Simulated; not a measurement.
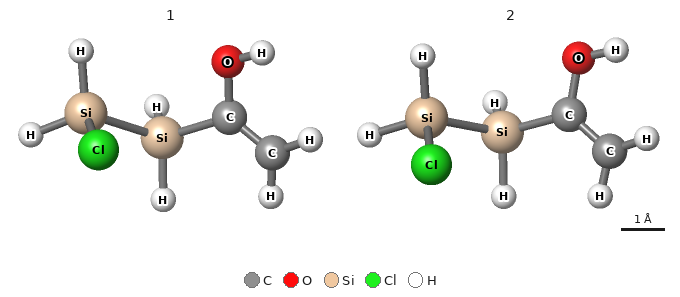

Two geometries of C$_{2}$H$_{7}$ClOSi$_{2}$, drawn at one scale. One is the start of a relaxation, the other its converged end. The picture is a ball-and-stick view, seen at a tilt.

Computed with RKS B3LYP-D4/6-31G*. Settings: no spin polarisation; force threshold 0.02 eV/Å; at most 50 steps.

Which geometry has the lower energy?

Structure 1 is the relaxed one. The run was meant to prepare an end point of a later path (hydrogen shift) calculation, from a guessed geometry; whether the relaxed structure still is that end point isn't judged here. An H atom moves most after the best rigid fit: 0.51 Å. By element the largest moves are H 0.51 Å, O 0.42 Å, Cl 0.41 Å, C 0.18 Å, Si 0.13 Å. Among the contacts that change: H–Si 1.423 → 1.490 Å, H–Si 1.545 → 1.486 Å, C–H 1.040 → 1.090 Å, C–Si 1.843 → 1.883 Å. Bond angles that change, for instance: C–C–O 118.8° → 124.4°, Si–Si–H 106.3° → 111.2°, C–C–H 116.2° → 120.9°. After 13 accepted moves (14 points after the start) the energy has fallen by 34.8 kJ/mol. The largest force component goes from 2.7 to 0.011 eV/Å. The line search rejected the trial step at point 9 of the run, counted from 0.

The B3LYP-D4/6-31G* relaxation behind this (13 atoms in its input) took 76 s on 2 threads of Arm Neoverse V1, with a peak memory of 0.3 GiB. Launch command: `dft run input.yaml --threads 2 --pin off --max-ram 3072MiB --backend cpu --events-out ev --progress --plain --runs-dir out`. The host was shared, so the time is rough. The program was a development build.
